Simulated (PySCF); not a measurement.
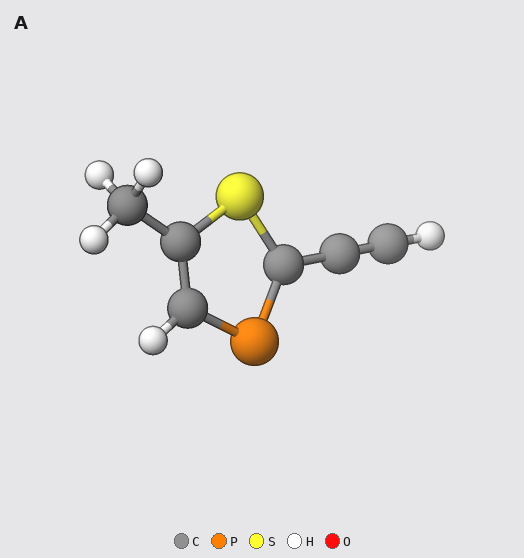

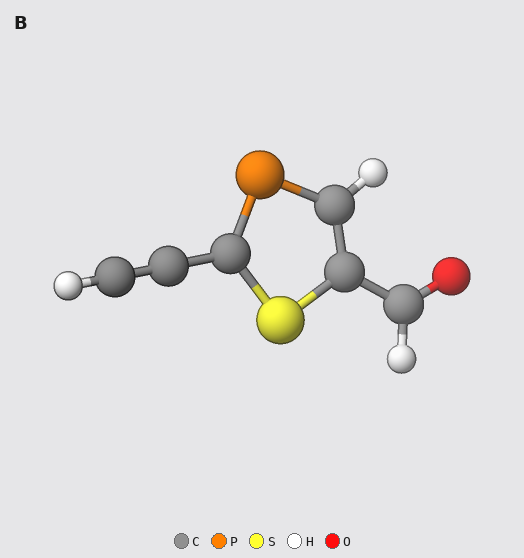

Two related species, optimised with GFN2-xTB; properties computed with PySCF 2.14.0. Both: charge 0, singlet.

Question. What are A and B?

Answer. A is C6H5PS (C#Cc1pcc(C)s1), B is C6H3OPS (C#Cc1pcc(C=O)s1).

Compare them. With CAM-B3LYP/def2-SVPD: dipole moment (D), HOMO–LUMO gap (eV), HOMO energy (Kohn–Sham orbital) (eV), lowest vertical singlet excitation (eV), mean static polarisability (bohr³). With GFN2-xTB: mean S–C length (Å).

```json
{"quantity": "dipole moment (D)", "A": "2.16", "B": "2.84"}
{"quantity": "HOMO–LUMO gap (eV)", "A": "6.62", "B": "6.34"}
{"quantity": "HOMO energy (Kohn–Sham orbital) (eV)", "A": "−7.59", "B": "−8.24"}
{"quantity": "lowest vertical singlet excitation (eV)", "A": "4.09", "B": "3.70"}
{"quantity": "mean static polarisability (bohr³)", "A": "116.2", "B": "123.2"}
{"quantity": "mean S–C length (Å)", "A": "1.736", "B": "1.730"}
```

Each is one conformer, and no frequency run is at hand to confirm it as a minimum.

The geometry is semi-empirical. Around P such bond lengths and angles can be off by a tenth of an ångström or more and by several degrees, and values that hang on the shape move with them.

Of two timed runs behind this (TDDFT CAM-B3LYP/def2-SVPD; inputs of 12 to 13 atoms), the shorter needed 52 s of wall time and the longer 58 s, on one thread of Arm Neoverse V1 or Arm Neoverse V2. The hosts were shared with other jobs.
